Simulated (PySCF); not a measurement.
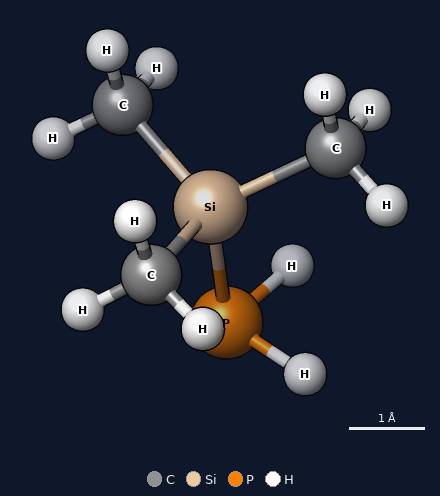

*The starting structure (ball-and-stick view, seen at a tilt).*

## C3H11PSi: geometry relaxation

The run: geometry relaxation of C3H11PSi, SMILES C[Si](C)(C)P. Method and program: PBE0-D3(BJ)/def2-SVP geometry optimisation, gas phase (PySCF 2.14.0).

**The input**
```
{"job": {"xc": "PBE0", "basis": "def2-SVP", "d3": "d3bj", "grid": 2, "kind": "geom", "shake": 0.01}, "charge": 0, "multiplicity": 1}
C     -0.445211    -1.213478     1.268761
Si     0.006747     0.118829    -0.050213
C     -1.109128    -0.088703    -1.601826
C      1.888141    -0.072013    -0.512707
P     -0.270719     2.245329     0.673328
H     -1.516210    -1.096524     1.540234
H     -0.295907    -2.196884     0.891373
H      0.140741    -1.068002     2.163977
H     -2.143219     0.020507    -1.326470
H     -0.857599     0.664919    -2.328844
H     -0.955653    -1.064340    -2.039368
H      2.051715    -1.039477    -0.958828
H      2.132253     0.704037    -1.222934
H      2.475267     0.013589     0.373258
H     -1.505692     2.001206     1.263406
H      0.393022     2.059690     1.888998
```

The first line tells a small driver script what to run in PySCF; the rest is the geometry in Å.

Run on 1 CPU thread, shared host.

Command:
```bash
OMP_NUM_THREADS=1 python <driver script> task.json out
```

**Output**
```
step   0  E = -751.14203972  max force = 0.043648
step   1  E = -751.14942364  max force = 0.006835
step   2  E = -751.14976512  max force = 0.002304
step   3  E = -751.14987954  max force = 0.000841
step   4  E = -751.14992477  max force = 0.000769
step   5  E = -751.14996027  max force = 0.000818
step   6  E = -751.14998774  max force = 0.000436
step   7  E = -751.15001031  max force = 0.000624
step   8  E = -751.15002119  max force = 0.000410
optimisation converged
```

**Trajectory as extended XYZ (Å, eV, eV/Å), 9 frames, from step=0 to step=8**
```
16
Properties=species:S:1:pos:R:3:forces:R:3 step=0 energy=-20439.61600
C    -0.4452   -1.2135    1.2688   -0.8908   1.9012  -0.5077
Si    0.0067    0.1188   -0.0502    0.4862  -0.9073  -0.2384
C    -1.1091   -0.0887   -1.6018    1.0601   0.1187   1.2435
C     1.8881   -0.0720   -0.5127   -2.2445   0.2357  -0.0325
P    -0.2707    2.2453    0.6733    0.3701   0.3156  -0.8145
H    -1.5162   -1.0965    1.5402    0.2913  -0.0957  -0.0443
H    -0.2959   -2.1969    0.8914    0.2351  -1.2746  -0.4912
H     0.1407   -1.0680    2.1640    0.4297   0.0387   0.6031
H    -2.1432    0.0205   -1.3265   -0.8822   0.0649   0.1780
H    -0.8576    0.6649   -2.3288    0.1542   0.5783  -0.6101
H    -0.9556   -1.0643   -2.0394    0.0613  -0.6711  -0.3048
H     2.0517   -1.0395   -0.9588    0.1700  -0.7180  -0.3602
H     2.1322    0.7040   -1.2229    0.3809   0.4813  -0.4290
H     2.4753    0.0136    0.3733    0.7930   0.1785   0.9544
H    -1.5057    2.0012    1.2634   -0.8788  -0.1338   0.2769
H     0.3930    2.0597    1.8890    0.4646  -0.1124   0.5768
16
Properties=species:S:1:pos:R:3:forces:R:3 step=1 energy=-20439.81692
C    -0.7244   -1.1210    1.1738    0.3515  -0.1498   0.0202
Si    0.0290    0.0958   -0.0488   -0.2014   0.1233  -0.0485
C    -0.8601   -0.0200   -1.7034   -0.1377  -0.0430   0.0099
C     1.8641   -0.1919   -0.3039    0.1484  -0.0150   0.0257
P    -0.2281    2.2406    0.6746   -0.0437  -0.0095   0.2406
H    -1.7902   -0.9293    1.3484   -0.1108   0.0620  -0.0235
H    -0.6152   -2.1564    0.8055   -0.0263   0.0348   0.0316
H    -0.2007   -1.0519    2.1426   -0.0646  -0.0266  -0.0346
H    -1.9462    0.0999   -1.5512    0.0309  -0.0063  -0.0629
H    -0.5311    0.7566   -2.4121    0.0325  -0.0171   0.0550
H    -0.6935   -1.0052   -2.1715   -0.0108   0.0309   0.0252
H     2.0508   -1.1945   -0.7255   -0.0142   0.0469   0.0132
H     2.2588    0.5557   -1.0129    0.0091  -0.0653   0.0447
H     2.4352   -0.1066    0.6354   -0.0321  -0.0002  -0.0422
H    -1.5244    2.0033    1.2542    0.1695   0.0349  -0.0942
H     0.4609    2.0240    1.9201   -0.1003   0.0001  -0.1603
16
Properties=species:S:1:pos:R:3:forces:R:3 step=2 energy=-20439.82622
C    -0.7098   -1.1268    1.1711    0.1185  -0.0558   0.0240
Si    0.0234    0.1021   -0.0506   -0.0596   0.0632  -0.0412
C    -0.8741   -0.0181   -1.7015   -0.0652  -0.0319   0.0368
C     1.8651   -0.1917   -0.2977    0.0034   0.0194  -0.0091
P    -0.2244    2.2487    0.6743    0.0280  -0.0105   0.0280
H    -1.7795   -0.9328    1.3425   -0.0069   0.0089  -0.0139
H    -0.6025   -2.1602    0.8007   -0.0153   0.0117  -0.0026
H    -0.1918   -1.0624    2.1412   -0.0271  -0.0037   0.0039
H    -1.9602    0.1043   -1.5603    0.0098   0.0081  -0.0200
H    -0.5359    0.7570   -2.4059    0.0286   0.0013   0.0077
H    -0.7072   -1.0032   -2.1671    0.0043   0.0012   0.0042
H     2.0485   -1.1949   -0.7156   -0.0100  -0.0028   0.0030
H     2.2719    0.5488   -1.0042    0.0243  -0.0124   0.0018
H     2.4292   -0.1077    0.6442   -0.0223   0.0008   0.0069
H    -1.5185    2.0203    1.2402    0.0046   0.0105  -0.0218
H     0.4508    2.0156    1.9144   -0.0150  -0.0078  -0.0076
16
Properties=species:S:1:pos:R:3:forces:R:3 step=3 energy=-20439.82933
C    -0.6950   -1.1315    1.1696   -0.0010   0.0073   0.0149
Si    0.0190    0.1084   -0.0530   -0.0029   0.0104  -0.0015
C    -0.8842   -0.0165   -1.6993   -0.0180  -0.0122   0.0196
C     1.8612   -0.1905   -0.2957   -0.0180   0.0309  -0.0417
P    -0.2167    2.2546    0.6751    0.0424  -0.0094  -0.0367
H    -1.7662   -0.9397    1.3400    0.0102  -0.0142   0.0004
H    -0.5882   -2.1622    0.7936   -0.0003  -0.0029  -0.0149
H    -0.1810   -1.0709    2.1413   -0.0006   0.0064   0.0087
H    -1.9700    0.1125   -1.5670   -0.0013   0.0130   0.0000
H    -0.5345    0.7548   -2.4022    0.0118  -0.0008  -0.0120
H    -0.7183   -1.0033   -2.1609    0.0048  -0.0058  -0.0011
H     2.0389   -1.1966   -0.7083   -0.0010  -0.0147   0.0059
H     2.2830    0.5428   -1.0004    0.0163   0.0016  -0.0029
H     2.4152   -0.1083    0.6519   -0.0050  -0.0037   0.0186
H    -1.5186    2.0407    1.2218   -0.0433   0.0018   0.0043
H     0.4402    2.0048    1.9190    0.0058  -0.0078   0.0382
16
Properties=species:S:1:pos:R:3:forces:R:3 step=4 energy=-20439.83056
C    -0.6861   -1.1333    1.1695   -0.0395   0.0234   0.0045
Si    0.0174    0.1123   -0.0540    0.0190  -0.0137   0.0110
C    -0.8899   -0.0148   -1.6975    0.0060   0.0037   0.0043
C     1.8595   -0.1899   -0.2973   -0.0189   0.0212  -0.0352
P    -0.2093    2.2569    0.6778    0.0284  -0.0047  -0.0210
H    -1.7581   -0.9465    1.3416    0.0120  -0.0150   0.0033
H    -0.5778   -2.1618    0.7879    0.0077  -0.0058  -0.0086
H    -0.1725   -1.0742    2.1413    0.0094   0.0052   0.0031
H    -1.9749    0.1226   -1.5693   -0.0028   0.0102   0.0061
H    -0.5316    0.7510   -2.4025    0.0012  -0.0047  -0.0126
H    -0.7275   -1.0043   -2.1548   -0.0008  -0.0056   0.0008
H     2.0329   -1.1987   -0.7056    0.0025  -0.0101   0.0066
H     2.2919    0.5385   -1.0006    0.0017   0.0044  -0.0002
H     2.4070   -0.1099    0.6544    0.0032  -0.0044   0.0112
H    -1.5226    2.0568    1.2041   -0.0279  -0.0004   0.0004
H     0.4266    1.9946    1.9307   -0.0009  -0.0036   0.0263
16
Properties=species:S:1:pos:R:3:forces:R:3 step=5 energy=-20439.83153
C    -0.6784   -1.1342    1.1699   -0.0420   0.0182  -0.0066
Si    0.0177    0.1153   -0.0540    0.0205  -0.0213   0.0115
C    -0.8938   -0.0117   -1.6949    0.0179   0.0158  -0.0088
C     1.8585   -0.1903   -0.3010   -0.0064  -0.0016  -0.0086
P    -0.1996    2.2578    0.6828    0.0069   0.0025   0.0062
H    -1.7509   -0.9545    1.3455    0.0058  -0.0068   0.0030
H    -0.5666   -2.1605    0.7829    0.0108  -0.0042   0.0027
H    -0.1628   -1.0759    2.1408    0.0114   0.0010  -0.0024
H    -1.9773    0.1383   -1.5683   -0.0022   0.0043   0.0065
H    -0.5266    0.7456   -2.4050   -0.0052  -0.0066  -0.0063
H    -0.7398   -1.0053   -2.1463   -0.0080  -0.0040   0.0038
H     2.0277   -1.2017   -0.7054    0.0043  -0.0002   0.0026
H     2.2988    0.5345   -1.0031   -0.0105   0.0050   0.0009
H     2.4021   -0.1133    0.6537    0.0085  -0.0013  -0.0022
H    -1.5285    2.0735    1.1782   -0.0028  -0.0015  -0.0073
H     0.4043    1.9816    1.9497   -0.0088   0.0007   0.0050
16
Properties=species:S:1:pos:R:3:forces:R:3 step=6 energy=-20439.83228
C    -0.6729   -1.1348    1.1708   -0.0204   0.0034  -0.0126
Si    0.0202    0.1166   -0.0529    0.0135  -0.0168   0.0052
C    -0.8957   -0.0069   -1.6915    0.0174   0.0179  -0.0139
C     1.8594   -0.1924   -0.3054    0.0044  -0.0209   0.0189
P    -0.1897    2.2574    0.6891   -0.0083   0.0069   0.0224
H    -1.7454   -0.9614    1.3502   -0.0017   0.0030   0.0013
H    -0.5569   -2.1596    0.7805    0.0077  -0.0010   0.0103
H    -0.1538   -1.0765    2.1400    0.0064  -0.0019  -0.0043
H    -1.9770    0.1578   -1.5637   -0.0008  -0.0005   0.0040
H    -0.5204    0.7405   -2.4080   -0.0058  -0.0055   0.0009
H    -0.7545   -1.0053   -2.1366   -0.0117  -0.0016   0.0050
H     2.0255   -1.2051   -0.7082    0.0034   0.0076  -0.0037
H     2.3019    0.5313   -1.0070   -0.0145   0.0045  -0.0009
H     2.4035   -0.1182    0.6496    0.0083   0.0036  -0.0118
H    -1.5348    2.0872    1.1469    0.0134  -0.0022  -0.0106
H     0.3754    1.9685    1.9717   -0.0114   0.0035  -0.0103
16
Properties=species:S:1:pos:R:3:forces:R:3 step=7 energy=-20439.83289
C    -0.6689   -1.1357    1.1722    0.0084  -0.0109  -0.0115
Si    0.0247    0.1162   -0.0506    0.0039  -0.0065  -0.0015
C    -0.8960   -0.0006   -1.6872    0.0076   0.0108  -0.0102
C     1.8621   -0.1963   -0.3099    0.0104  -0.0267   0.0321
P    -0.1803    2.2558    0.6963   -0.0145   0.0065   0.0221
H    -1.7412   -0.9660    1.3544   -0.0062   0.0094  -0.0008
H    -0.5493   -2.1600    0.7812    0.0006   0.0018   0.0108
H    -0.1463   -1.0769    2.1396   -0.0017  -0.0022  -0.0025
H    -1.9742    0.1807   -1.5558    0.0005  -0.0022   0.0005
H    -0.5130    0.7364   -2.4103   -0.0022  -0.0020   0.0054
H    -0.7717   -1.0040   -2.1263   -0.0098   0.0008   0.0034
H     2.0264   -1.2087   -0.7142    0.0007   0.0102  -0.0083
H     2.3011    0.5289   -1.0122   -0.0106   0.0023  -0.0032
H     2.4113   -0.1239    0.6425    0.0041   0.0070  -0.0137
H    -1.5408    2.0971    1.1110    0.0168  -0.0020  -0.0082
H     0.3412    1.9560    1.9949   -0.0080   0.0039  -0.0144
16
Properties=species:S:1:pos:R:3:forces:R:3 step=8 energy=-20439.83318
C    -0.6675   -1.1366    1.1732    0.0192  -0.0130  -0.0049
Si    0.0288    0.1145   -0.0486   -0.0004   0.0001  -0.0024
C    -0.8950    0.0039   -1.6840   -0.0019   0.0014  -0.0024
C     1.8652   -0.1997   -0.3124    0.0074  -0.0147   0.0211
P    -0.1762    2.2540    0.7005   -0.0089   0.0024   0.0092
H    -1.7396   -0.9656    1.3556   -0.0049   0.0081  -0.0016
H    -0.5476   -2.1616    0.7843   -0.0040   0.0021   0.0051
H    -0.1442   -1.0774    2.1403   -0.0057  -0.0005   0.0002
H    -1.9711    0.1954   -1.5492    0.0010  -0.0004  -0.0013
H    -0.5078    0.7355   -2.4101    0.0014   0.0007   0.0043
H    -0.7830   -1.0018   -2.1209   -0.0043   0.0015   0.0005
H     2.0292   -1.2106   -0.7202   -0.0012   0.0059  -0.0066
H     2.2979    0.5278   -1.0162   -0.0034   0.0000  -0.0034
H     2.4205   -0.1272    0.6362    0.0001   0.0055  -0.0073
H    -1.5443    2.0986    1.0891    0.0081  -0.0010  -0.0032
H     0.3196    1.9501    2.0077   -0.0025   0.0020  -0.0072
```

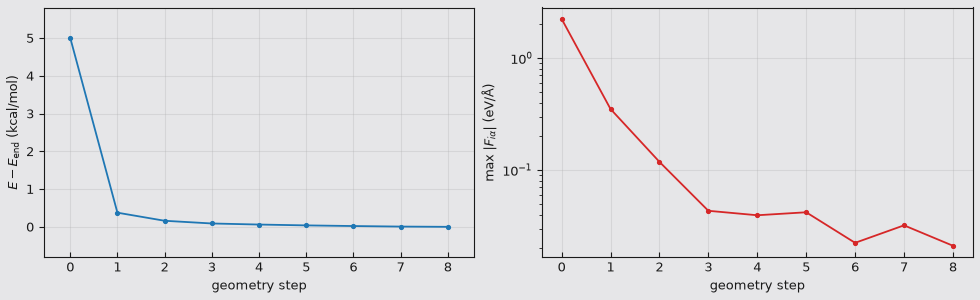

*Progress of the relaxation, step by step (steps are counted from 0).*

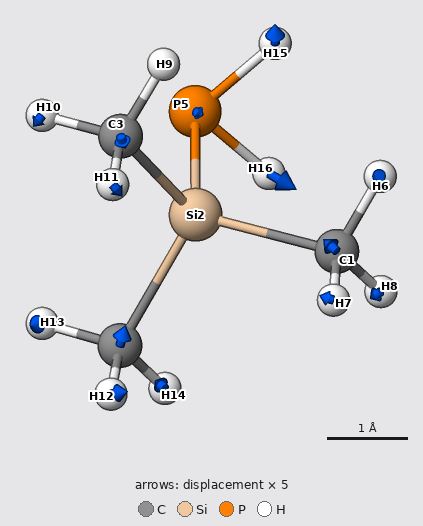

*The starting structure with the displacements as blue arrows, magnified 5 times (ball-and-stick view, seen at a tilt). The two geometries are laid on each other by the best rigid fit.*

Over 8 geometry steps the energy falls by 5.01 kcal/mol. The largest force component goes from 2.2 to 0.021 eV/Å. The largest move after the best rigid fit is that of H16, 0.085 Å. By element the largest moves are H 0.085 Å, C 0.060 Å, P 0.028 Å, Si 0.009 Å. Among the contacts that change: Si2–C4 1.947 → 1.882 Å, C1–Si2 1.928 → 1.882 Å, Si2–C3 1.922 → 1.882 Å, P5–H15 1.390 → 1.431 Å. Among the angles that change: Si2–C4–H13 107.7° → 111.3°, H13–C4–H14 111.4° → 108.0°, Si2–C1–H6 108.7° → 111.4°. (Atoms are counted from 1 in the order of the input.)

**Results in brief**

```csv
quantity,value
outcome,converged
total energy,−751.150021 hartree
dipole moment,1.63 D
point group,Cs
wall time,82 s
peak memory,0.77 GiB
```

Hardware: one thread of Arm Neoverse V1. The machine was shared with other jobs.
